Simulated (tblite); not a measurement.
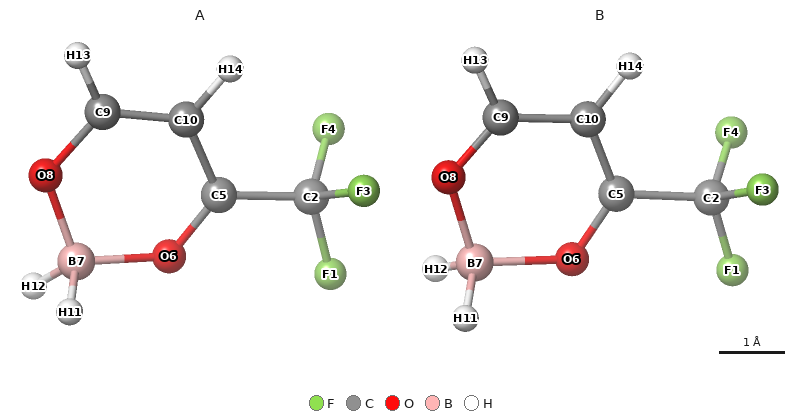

Two geometries of C₄H₄BF₃O₂, drawn at one scale. One is the start of a relaxation, the other its converged end. A ball-and-stick model, seen at a tilt.

All numbers below come from GFN2-xTB geometry optimisation, gas phase in tblite 0.8.0. 

Question: Which one is relaxed?

Answer: Structure B is the relaxed one. The largest move after the best rigid fit is that of H12, 0.28 Å. Largest moves by element: H 0.28 Å, O 0.24 Å, C 0.12 Å, F 0.09 Å, B 0.05 Å. Among the contacts that change: O8–C9 1.391 → 1.250 Å, C5–C10 1.482 → 1.386 Å, C9–C10 1.324 → 1.401 Å, F1–C2 1.397 → 1.327 Å. Bond angles that change, for instance: H11–B7–H12 108.5° → 116.7°, O6–C5–C10 121.0° → 126.5°, O8–C9–C10 120.8° → 124.9°. Groups turn about B7–O8 by about 20°. After 55 geometry steps the energy has fallen by 21.5 kcal/mol. The run took 0.54 s on 1 thread of Arm Neoverse N1, with other jobs on the host.
